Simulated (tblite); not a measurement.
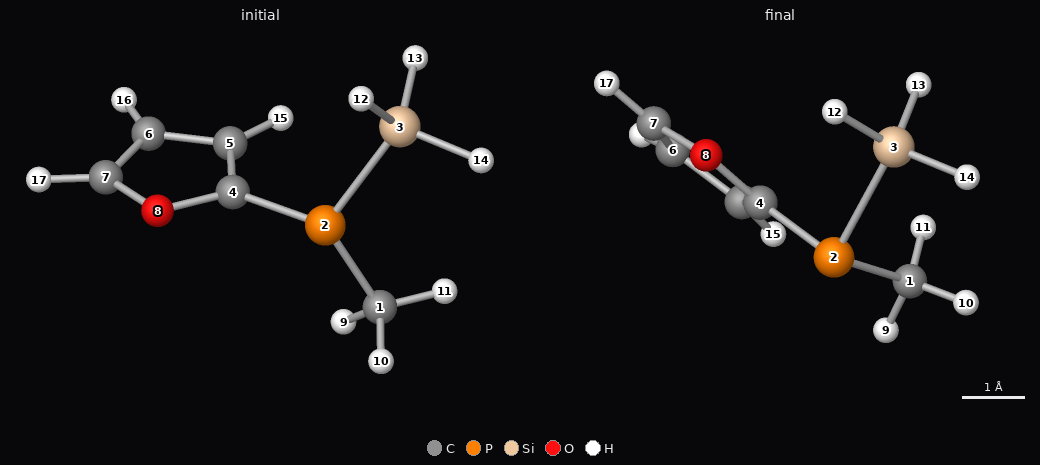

The structure of C5H9OPSi before (left) and after (right) a relaxation, at one scale.

A ball-and-stick model, seen at a tilt.

The calculation used tblite, GFN2-xTB geometry optimisation, gas phase. 

### What changed between the two?

The largest move after the best rigid fit is that of H15, 1.98 Å. Largest moves by element: H 1.98 Å, O 1.06 Å, C 1.01 Å, Si 0.61 Å, P 0.57 Å. Some distances before and after: P2–Si3 2.163 → 2.248 Å, C5–C6 1.373 → 1.415 Å, C6–C7 1.398 → 1.359 Å, C7–O8 1.308 → 1.345 Å. Bond angles that change, for instance: Si3–P2–C4 114.8° → 97.3°, C1–P2–Si3 116.4° → 100.1°, C1–P2–C4 112.8° → 98.5°. Over 201 geometry steps the energy falls by 108.2 kJ/mol. The run took 1.3 s on 1 thread of Arm Neoverse V2 (shared host).
